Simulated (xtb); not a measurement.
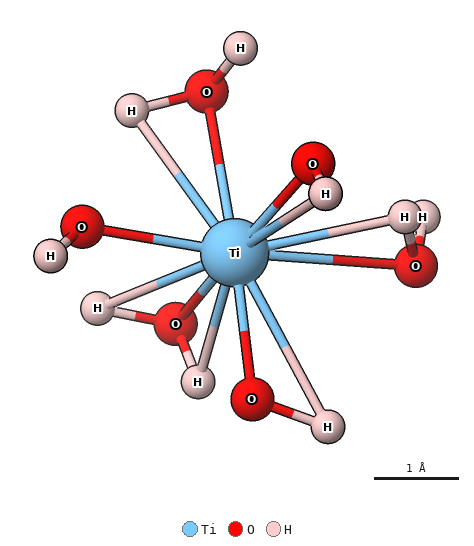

Figure 1. The input geometry (ball-and-stick view, seen at a tilt). Sticks mark near contacts.

# Frequency calculation of TiH₉O₆ (part 1 of 2)

The run: frequency calculation of TiH₉O₆ (fac-Ti(OH)3(H2O)3), multiplicity 2. Method and program: GFN2-xTB (xtb 6.7.1).

The geometry was optimised with GFN2-xTB.

What the program printed
```
* xtb version 6.7.1
   ID    Z sym.   atoms
    1   22 Ti     1
    2    8 O      2, 4, 7, 9, 12, 14
    3    1 H      3, 5, 6, 8, 10, 11, 13, 15, 16

           -------------------------------------------------
          |                Calculation Setup                |
           -------------------------------------------------

          program call               : xtb --hess --uhf 1 -I xcontrol -- start.xyz
          coordinate file            : start.xyz
          omp threads                :                     1

molecular fragmentation (1/2 indicates fragments):
1111111111111222
# atoms in fragment 1/2:    13     3
 fragment masses (1/2) :      134.92       18.02
CMA distance (Bohr)    :   4.434
constraining FC (au)   :  0.0500

           -------------------------------------------------
          |                 G F N 2 - x T B                 |
           -------------------------------------------------

      * Hamiltonian:
        H0-scaling (s, p, d)           1.850000    2.230000    2.230000
        zeta-weighting                 0.500000
      * Dispersion:
        s8                             2.700000
        a1                             0.520000
        a2                             5.000000
        s9                             5.000000
      * Repulsion:
        kExp                           1.500000    1.000000
        rExp                           1.000000
      * Coulomb:
        alpha                          2.000000
        third order                    shell-resolved
        anisotropic                    true
        a3                             3.000000
        a5                             4.000000
        cn-shift                       1.200000
        cn-exp                         4.000000
        max-rad                        5.000000

          ...................................................
          :                      SETUP                      :
          :.................................................:
          :  # basis functions                  43          :
          :  # atomic orbitals                  42          :
          :  # shells                           24          :
          :  # electrons                        49          :
          :  max. iterations                   250          :
          :  Hamiltonian                  GFN2-xTB          :
          :  restarted?                      false          :
          :  GBSA solvation                  false          :
          :  PC potential                    false          :
          :  electronic temp.          300.0000000     K    :
          :  accuracy                    1.0000000          :
          :  -> integral cutoff          0.2500000E+02      :
          :  -> integral neglect         0.1000000E-07      :
          :  -> SCF convergence          0.1000000E-05 Eh   :
          :  -> wf. convergence          0.1000000E-03 e    :
          :  Broyden damping             0.4000000          :
          :  net charge                          0          :
          :  unpaired electrons                  1          :
          ...................................................

 iter      E             dE          RMSdq      gap      omega  full diag
   1    -30.7323043 -0.307323E+02  0.602E+00    0.37       0.0  T
   2    -30.8441405 -0.111836E+00  0.346E+00    0.32       1.0  T
   3    -30.8499442 -0.580366E-02  0.119E+00    0.31       1.0  T
   4    -30.8502179 -0.273725E-03  0.443E-01    0.31       1.0  T
   5    -30.8503635 -0.145569E-03  0.851E-02    0.31       1.0  T
   6    -30.8503786 -0.151289E-04  0.315E-02    0.31       1.0  T
   7    -30.8503791 -0.469447E-06  0.111E-02    0.31       2.2  T
   8    -30.8503794 -0.372470E-06  0.358E-03    0.31       7.0  T
   9    -30.8503795 -0.181486E-07  0.888E-04    0.31      28.2  T
  10    -30.8503795 -0.153524E-08  0.205E-04    0.31     122.2  T

   *** convergence criteria satisfied after 10 iterations ***

         #    Occupation            Energy/Eh            Energy/eV
      -------------------------------------------------------------
         1        2.0000           -0.7321189             -19.9220
       ...           ...                  ...                  ...
        19        2.0000           -0.4272505             -11.6261
        20        2.0000           -0.4152944             -11.3007
        21        2.0000           -0.4029499             -10.9648
        22        2.0000           -0.4007129             -10.9040
        23        2.0000           -0.3958035             -10.7704
        24        2.0000           -0.3930463             -10.6953
        25        0.9974           -0.2364988              -6.4355 (HOMO)
        26        0.0025           -0.2251679              -6.1271 (LUMO)
        27        0.0002           -0.2225507              -6.0559
        28                         -0.1490742              -4.0565
        29                         -0.1397854              -3.8038
        30                         -0.0398384              -1.0841
       ...                                ...                  ...
        42                          1.7824730              48.5036
      -------------------------------------------------------------
                  HL-Gap            0.0113309 Eh            0.3083 eV
             Fermi-level           -0.2728177 Eh           -7.4237 eV

 SCC (total)                   0 d,  0 h,  0 min,  0.015 sec
 SCC setup                      ...        0 min,  0.000 sec (  0.924%)
 Dispersion                     ...        0 min,  0.000 sec (  0.660%)
 classical contributions        ...        0 min,  0.000 sec (  0.201%)
 integral evaluation            ...        0 min,  0.002 sec ( 12.200%)
 iterations                     ...        0 min,  0.007 sec ( 46.729%)
 molecular gradient             ...        0 min,  0.006 sec ( 37.267%)
 printout                       ...        0 min,  0.000 sec (  1.885%)

         :::::::::::::::::::::::::::::::::::::::::::::::::::::
         ::                     SUMMARY                     ::
         :::::::::::::::::::::::::::::::::::::::::::::::::::::
         :: total energy             -30.697523427166 Eh    ::
         :: gradient norm              0.000108655237 Eh/a0 ::
         :: HOMO-LUMO gap              0.308330442643 eV    ::
         ::.................................................::
         :: SCC energy               -30.850335779516 Eh    ::
         :: -> isotropic ES            0.226416882548 Eh    ::
         :: -> anisotropic ES         -0.016833119257 Eh    ::
         :: -> anisotropic XC         -0.004201600981 Eh    ::
         :: -> dispersion             -0.008870933737 Eh    ::
         :: repulsion energy           0.152812352350 Eh    ::
         :: add. restraining           0.000000000000 Eh    ::
         :: total charge              -0.000000000000 e     ::
         :::::::::::::::::::::::::::::::::::::::::::::::::::::

           -------------------------------------------------
          |                Numerical Hessian                |
           -------------------------------------------------
step length          :   0.00500
SCC accuracy         :   3.00000
Hessian scale factor :   1.00000
frozen atoms in %    :   0.00000    0
RMS gradient         :   0.00011
estimated CPU  time      0.02 min

writing file <hessian>.

 projected vibrational frequencies (cm⁻¹)
eigval :       -0.00    -0.00    -0.00     0.00     0.00     0.00
eigval :       72.66    94.38   115.56   129.68   148.85   179.86
eigval :      186.47   192.70   202.08   228.05   251.54   253.86
eigval :      280.54   313.94   324.21   336.41   347.77   375.31
eigval :      425.63   432.88   463.15   473.73   504.99   518.46
eigval :      528.89   574.81   601.68   618.20   700.21   783.73
eigval :     1455.56  1469.73  1496.31  2808.93  2905.87  3191.99
eigval :     3384.68  3455.01  3503.15  3530.51  3545.27  3569.48
           -------------------------------------------------
          |                Property Printout                |
           -------------------------------------------------

    * Orbital Energies and Occupations

         #    Occupation            Energy/Eh            Energy/eV
      -------------------------------------------------------------
         1        2.0000           -0.7321195             -19.9220
       ...           ...                  ...                  ...
        13        2.0000           -0.5234969             -14.2451
        14        2.0000           -0.4996107             -13.5951
        15        2.0000           -0.4936777             -13.4337
        16        2.0000           -0.4776370             -12.9972
        17        2.0000           -0.4678423             -12.7306
        18        2.0000           -0.4627242             -12.5914
        19        2.0000           -0.4272483             -11.6260
        20        2.0000           -0.4152925             -11.3007
        21        2.0000           -0.4029476             -10.9648
        22        2.0000           -0.4007107             -10.9039
        23        2.0000           -0.3958008             -10.7703
        24        2.0000           -0.3930435             -10.6953
        25        0.9974           -0.2364986              -6.4355 (HOMO)
        26        0.0025           -0.2251676              -6.1271 (LUMO)
        27        0.0002           -0.2225504              -6.0559
        28                         -0.1490738              -4.0565
        29                         -0.1397851              -3.8037
        30                         -0.0398383              -1.0841
        31                          0.0337766               0.9191
        32                          0.0457339               1.2445
        33                          0.1038641               2.8263
        34                          0.1649771               4.4893
        35                          0.1786846               4.8623
        36                          0.2591804               7.0527
       ...                                ...                  ...
        42                          1.7824727              48.5036
      -------------------------------------------------------------
                  HL-Gap            0.0113309 Eh            0.3083 eV
             Fermi-level           -0.2728168 Eh           -7.4237 eV

     #   Z          covCN         q      C6AA      α(0)
     1  22 Ti       5.279     0.679    92.829    15.643
     2   8 O        1.530    -0.697    27.709     7.100
     3   1 H        0.835     0.281     0.775     1.381
     4   8 O        2.268    -0.526    23.393     6.532
     5   1 H        0.832     0.347     0.592     1.207
     6   1 H        1.362     0.377     0.517     1.122
     7   8 O        1.528    -0.701    27.817     7.114
     8   1 H        0.820     0.276     0.795     1.400
     9   8 O        2.142    -0.544    23.790     6.587
    10   1 H        1.193     0.369     0.533     1.139
    11   1 H        0.805     0.322     0.659     1.276
    12   8 O        1.530    -0.676    27.166     7.031
    13   1 H        0.844     0.285     0.761     1.367
    14   8 O        2.236    -0.515    23.160     6.500
    15   1 H        0.819     0.344     0.601     1.216
    16   1 H        0.991     0.379     0.514     1.120

 Mol. C6AA /au·bohr⁶  :       2199.721385
 Mol. C8AA /au·bohr⁸  :      70137.618044
 Mol. α(0) /au        :         67.734034

Wiberg/Mayer (AO) data.
largest (>0.10) Wiberg bond orders for each atom

 ---------------------------------------------------------------------------
     #   Z sym  total        # sym  WBO       # sym  WBO       # sym  WBO
 ---------------------------------------------------------------------------
     1  22 Ti   3.651 --    12 O    0.831     7 O    0.804     2 O    0.782
                             4 O    0.339    14 O    0.306     9 O    0.254
     2   8 O    1.867 --     3 H    0.864     1 Ti   0.782
     3   1 H    0.921 --     2 O    0.864
     4   8 O    2.062 --     5 H    0.841     6 H    0.744     1 Ti   0.339
     5   1 H    0.880 --     4 O    0.841
Molecule has no symmetry elements
It seems to be the C1 point group
     6   1 H    0.858 --     4 O    0.744
     7   8 O    1.846 --     8 H    0.869     1 Ti   0.804
     8   1 H    0.924 --     7 O    0.869
     9   8 O    2.004 --    11 H    0.876    10 H    0.758     1 Ti   0.254
    10   1 H    0.864 --     9 O    0.758
    11   1 H    0.897 --     9 O    0.876
    12   8 O    1.917 --    13 H    0.864     1 Ti   0.831
    13   1 H    0.919 --    12 O    0.864
    14   8 O    2.062 --    15 H    0.850    16 H    0.792     1 Ti   0.306
    15   1 H    0.882 --    14 O    0.850
    16   1 H    0.856 --    14 O    0.792
```

Cost: the xtb run behind this (16 atoms in its input) took 1.2 s on one thread of Intel Xeon at 2.5 GHz (Skylake/Cascade Lake). Command: `xtb --hess --uhf 1 -I xcontrol -- start.xyz > out.txt 2> xtb.err`. The host was shared with other jobs.
